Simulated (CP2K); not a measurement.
**MNDOD run of Si2NH6 (SMILES [SiH2]N[SiH3])**

Aim: the energy difference between two shapes of Si2NH6 at MNDOD, from 2 runs. 

Program for the calculation: CP2K 2026.2.

1 further run of the same task is left out (set aside as unsound or not needed).

## (1) The structure to begin with

Si2NH6 has 9 atoms, charge 0, and is taken as a doublet. SMILES: `[SiH2]N[SiH3]`. The coordinates come from a PBE0-D4/def2-TZVP relaxation. This is one conformer, not always the lowest.

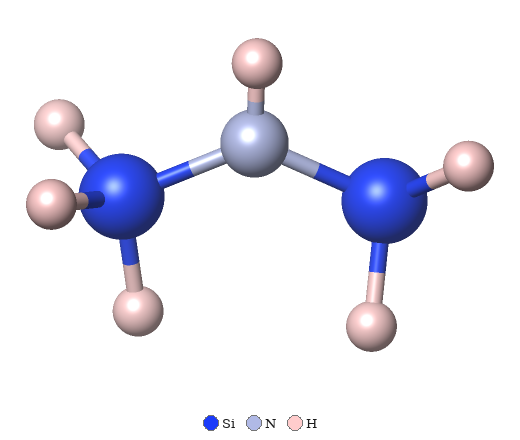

Viewed from a chosen angle; silicon blue, nitrogen light blue, hydrogen pink.

## (2) A single-point energy at MNDOD

molecule.xyz

```xyz
9

Si    -1.200900     0.925300    -0.948400
N      0.196900     0.625800     0.025200
Si     0.611700    -0.820500     0.880200
H     -1.616500    -0.372000    -1.554500
H     -0.842900     1.913400    -2.010900
H      0.764100     1.439300     0.222200
H      1.982600    -1.276500     0.525400
H     -0.378200    -1.853400     0.488500
H      0.571600    -0.627700     2.355400
```

gas.inp

```
&GLOBAL
  PROJECT_NAME gas
  RUN_TYPE ENERGY
  PRINT_LEVEL MEDIUM
&END GLOBAL

&FORCE_EVAL
  METHOD QS
  &DFT
    MULTIPLICITY 2
    UKS T
    &QS
      METHOD MNDOD
      EPS_DEFAULT 1.0E-10
      &SE
        &COULOMB
          CUTOFF [angstrom] 50
          RC_RANGE [angstrom] 0
        &END COULOMB
        &EXCHANGE
          CUTOFF [angstrom] 50
          RC_RANGE [angstrom] 0
        &END EXCHANGE
      &END SE
    &END QS
    &POISSON
      PERIODIC NONE
      POISSON_SOLVER ANALYTIC
    &END POISSON
    &SCF
      SCF_GUESS ATOMIC
      EPS_SCF 1.0E-06
      MAX_SCF 50
      &OT
        MINIMIZER DIIS
        PRECONDITIONER FULL_ALL
      &END OT
      &OUTER_SCF
        EPS_SCF 1.0E-06
        MAX_SCF 5
      &END OUTER_SCF
    &END SCF
    &PRINT
      &MOMENTS
        PERIODIC F
        REFERENCE COM
        MAX_MOMENT 1
      &END MOMENTS
      &MO_CUBES
        NLUMO 5
        NHOMO -1
        WRITE_CUBE F
      &END MO_CUBES
      &HIRSHFELD OFF
      &END HIRSHFELD
    &END PRINT
  &END DFT
  &SUBSYS
    &CELL
      ABC 19.6 19.8 20.4
      PERIODIC NONE
    &END CELL
    &TOPOLOGY
      COORD_FILE_NAME molecule.xyz
      COORD_FILE_FORMAT XYZ
      &CENTER_COORDINATES
      &END CENTER_COORDINATES
    &END TOPOLOGY
  &END SUBSYS
&END FORCE_EVAL
```

Command:

```bash
$ OMP_NUM_THREADS=1 cp2k.psmp gas.inp > gas.out
```

Log, shortened:

```text
CP2K| version string:                                       CP2K version 2026.2
[...]
 GLOBAL| Method name                                                        CP2K
[...]
 GLOBAL| Run type                                                         ENERGY
[...]
                             - Atoms:                                          9
[...]
                             - Spherical basis functions:                     28
[...]
 Number of electrons:                                                         10
[...]
     1 OT DIIS     0.15E+00    0.0     0.13331571       -13.1714771654 -1.32E+01
[...]
     8 OT DIIS     0.15E+00    0.0     0.00000034       -17.0729825205 -4.03E-10
  *** SCF run converged in     8 steps ***
  Core-core repulsion energy [eV]:                            886.99264696442515
  Core Hamiltonian energy [eV]:                              -702.29266384761354
  Two-electron integral energy [eV]:                        -1298.55892811733725
  Electronic energy [eV]:                                   -1351.57212790628228
  Total energy [eV]:                                         -464.57948094185707
  Atomic reference energy [eV]:                               465.48426484346754
  Heat of formation [kcal/mol]:                                20.86481409373502
[...]
 SE_DIPOLE| Moment [Debye]          0.08385187      -1.69940037      -0.90232037
 SE_DIPOLE| Derivative [a.u.]       0.00000000       0.00000000       0.00000000
 *** WARNING in qs_scf_post_se.F:140 :: Printing of MO cube files not ***
 *** implemented for Semi-Empirical method.                           ***
 ENERGY| Total FORCE_EVAL ( QS ) energy [hartree]            -17.072982520509392
[...]
```

Run time: 1.4 s. Hardware: 1 thread of Arm Neoverse V1, shared host.

## (3) The distorted shape

molecule.xyz

```xyz
9

Si    -1.214180     0.930461    -0.923023
N      0.262042     0.648097    -0.018264
Si     0.561141    -0.815806     0.933430
H     -1.582680    -0.365133    -1.457576
H     -0.808542     1.886105    -2.032060
H      0.679746     1.491227     0.239595
H      1.983314    -1.339384     0.580227
H     -0.367181    -1.751282     0.462020
H      0.550864    -0.588938     2.415915
```

mol.inp

```
&GLOBAL
  PROJECT_NAME mol
  RUN_TYPE ENERGY
  PRINT_LEVEL MEDIUM
&END GLOBAL

&FORCE_EVAL
  METHOD Quickstep
  &DFT
    MULTIPLICITY 2
    UNRESTRICTED_KOHN_SHAM T
    &QS
      METHOD MNDOD
      EPS_DEFAULT 1.0E-10
      &SE
        &COULOMB
          CUTOFF [angstrom] 50
          RC_RANGE [angstrom] 0
        &END COULOMB
        &EXCHANGE
          CUTOFF [angstrom] 50
          RC_RANGE [angstrom] 0
        &END EXCHANGE
      &END SE
    &END QS
    &POISSON
      PERIODIC NONE
      POISSON_SOLVER ANALYTIC
    &END POISSON
    &SCF
      SCF_GUESS ATOMIC
      EPS_SCF 1.0E-06
      MAX_SCF 50
      &OT
        MINIMIZER DIIS
        PRECONDITIONER FULL_ALL
      &END OT
      &OUTER_SCF
        EPS_SCF 1.0E-06
        MAX_SCF 5
      &END OUTER_SCF
    &END SCF
    &PRINT
      &MOMENTS
        PERIODIC F
        REFERENCE COM
        MAX_MOMENT 1
      &END MOMENTS
      &MO_CUBES
        NLUMO 5
        NHOMO -1
        WRITE_CUBE F
      &END MO_CUBES
      &HIRSHFELD OFF
      &END HIRSHFELD
    &END PRINT
  &END DFT
  &SUBSYS
    &CELL
      ABC 19.6 19.6 20.4
      PERIODIC NONE
    &END CELL
    &TOPOLOGY
      COORD_FILE_NAME molecule.xyz
      COORD_FILE_FORMAT XYZ
      &CENTER_COORDINATES
      &END CENTER_COORDINATES
    &END TOPOLOGY
  &END SUBSYS
&END FORCE_EVAL
```

Command:

```bash
$ OMP_NUM_THREADS=1 cp2k.psmp -i mol.inp > mol.out 2>&1
```

Log, shortened:

```text
CP2K| version string:                                       CP2K version 2026.2
[...]
 GLOBAL| Method name                                                        CP2K
[...]
 GLOBAL| Run type                                                         ENERGY
[...]
                             - Atoms:                                          9
[...]
                             - Spherical basis functions:                     28
[...]
 Number of electrons:                                                         10
[...]
     1 OT DIIS     0.15E+00    0.0     0.13277790       -13.1559240960 -1.32E+01
[...]
     8 OT DIIS     0.15E+00    0.0     0.00000074       -17.0634395495 -1.76E-09
  *** SCF run converged in     8 steps ***
  Core-core repulsion energy [eV]:                            885.75489088948893
  Core Hamiltonian energy [eV]:                              -701.80433215459072
  Two-electron integral energy [eV]:                        -1296.54072445922452
  Electronic energy [eV]:                                   -1350.07469438420299
  Total energy [eV]:                                         -464.31980349471411
  Atomic reference energy [eV]:                               465.48426484346754
  Heat of formation [kcal/mol]:                                26.85311875889309
[...]
 SE_DIPOLE| Moment [Debye]          1.06699094      -1.47695964      -1.44323563
 SE_DIPOLE| Derivative [a.u.]       0.00000000       0.00000000       0.00000000
 *** WARNING in qs_scf_post_se.F:140 :: Printing of MO cube files not ***
 *** implemented for Semi-Empirical method.                           ***
 ENERGY| Total FORCE_EVAL ( QS ) energy [hartree]            -17.063439549504615
[...]
```

It took 1.2 s on 1 thread of Arm Neoverse V1, shared host.

## (4) Summary of results

At MNDOD:

| quantity | value |
| --- | --- |
| first shape: total energy | -17.07298 Eh |
| first shape: dipole moment | 1.93 D |
| first shape: heat of formation | 20.9 kcal/mol |
| distorted shape: total energy | -17.06344 Eh |
| distorted shape: dipole moment | 2.32 D |
| distorted shape: heat of formation | 26.9 kcal/mol |
| energy change with the atoms displaced | 0.260 eV |

What this shows: With the atoms displaced the energy rises by 0.26 eV (6.0 kcal/mol). The first shape isn't relaxed at this level, so the change isn't measured from a minimum.
